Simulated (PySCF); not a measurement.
## Electronic structure of C₅H₁₀FO₂PSi in real space

Input file:

```
{"job": {"kind": "nmr", "xc": "PBE0", "basis": "pcSseg-1"}, "charge": 0, "multiplicity": 1}
C      2.873258     0.064505     0.988341
O      1.710794    -0.638040     0.557575
C      1.212081    -0.350564    -0.640910
O      1.656800     0.451044    -1.416400
P     -0.232058    -1.488391    -0.911056
C     -1.116204    -0.397796    -2.150699
C     -1.666610     0.476905    -1.025065
F     -2.983983     0.842390    -1.192842
C     -1.449830    -0.500308     0.133809
Si    -0.983534     0.212050     1.838341
H      3.468218     0.364532     0.124316
H      2.575920     0.949389     1.553064
H      3.434944    -0.614428     1.625765
H     -0.483914     0.100447    -2.884144
H     -1.914549    -0.943885    -2.652952
H     -1.106899     1.411164    -0.909692
H     -2.340378    -1.131277     0.221745
H     -0.334070    -0.827030     2.630937
H     -2.222297     0.663289     2.471661
H     -0.102837     1.366681     1.635168
```

Launched as:

```sh
OMP_NUM_THREADS=1 python probes_run.py task.json out
```

Geometry: GFN2-xTB.

Level of theory: PBE0/pcSseg-1, SCF density, gas phase, non-relativistic in PySCF.

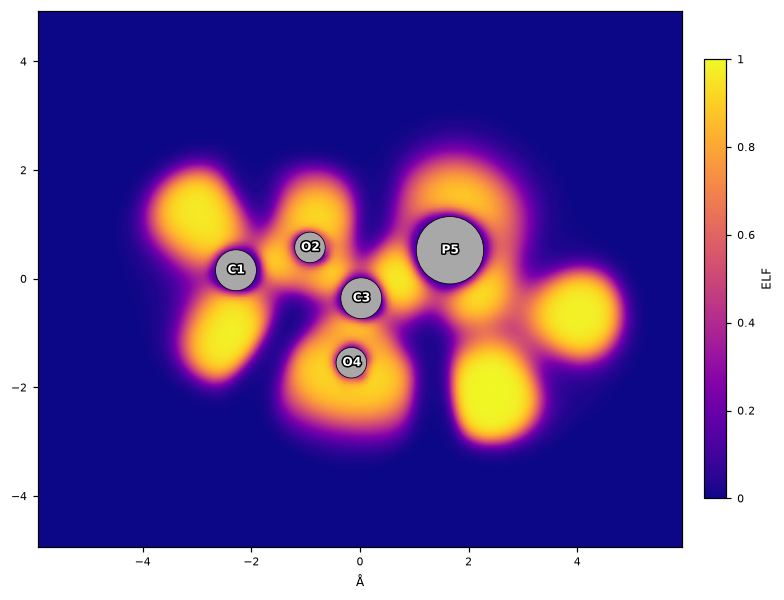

Figure 1. Electron localisation function on the plane of atoms C1, O2 and C3. Grey discs cover the atomic cores.

Question: Interpret the plot.

Answer: The plane passes through C, O and P nuclei.
C–O (1.20 Å): the ELF peaks at about 0.85 between the atoms (a short, multiple covalent bond).
C–P (1.86 Å): the ELF peaks at about 0.95 between the atoms, as expected for a covalent bond.
C–O (1.33 Å): the ELF peaks at about 0.90 between the atoms, as expected for a polar covalent bond.
The ELF also peaks beside O4, O2 and P5, away from the bonds: lone-pair regions.

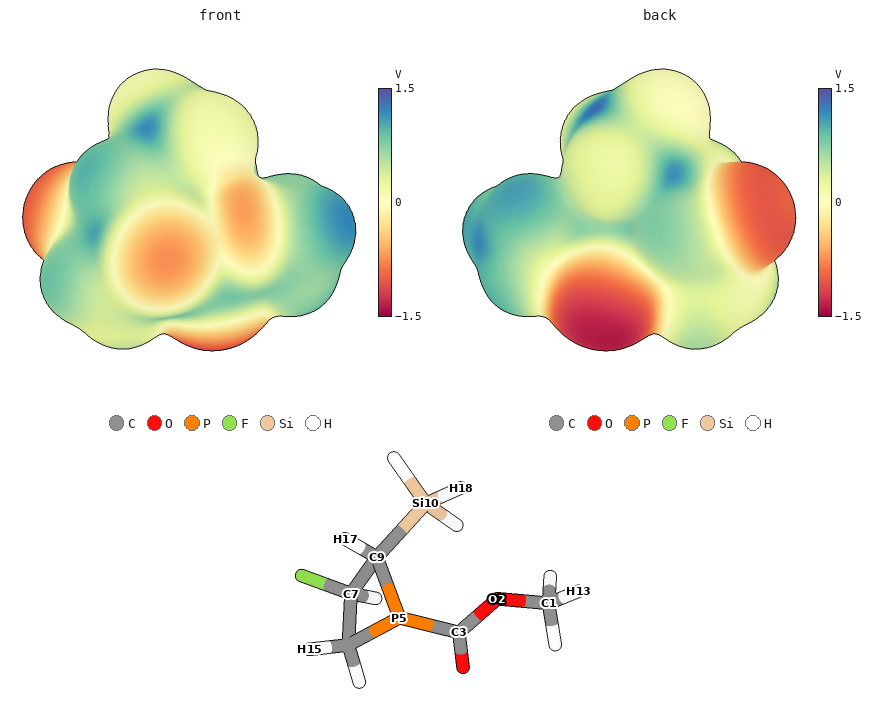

Figure 2. The electrostatic potential painted on the density surface at 0.002 e/bohr³, seen from the front and from behind; the colour scale runs from red (negative) to blue (positive). The bare structure is drawn below in the same view.

Question: Which sites attract a positive test charge, and which a negative one?

Answer: A positive charge is drawn to the negative regions and a negative charge to the positive ones. The most negative region (about −1.4 V) lies over O4, the most positive (about +1.2 V) over C1, Si10 and H13. O4 is a likely acceptor of a hydrogen bond.

Question: What dipole moment does the calculation give?

Answer: Its dipole moment is 2.30 D.

Cost: the PBE0/pcSseg-1 NMR shielding run behind this (20 atoms in its input) needed 37 s (wall time) on one thread of AMD EPYC 9B45, with a peak memory of 1.1 GiB. The host was shared with other jobs.
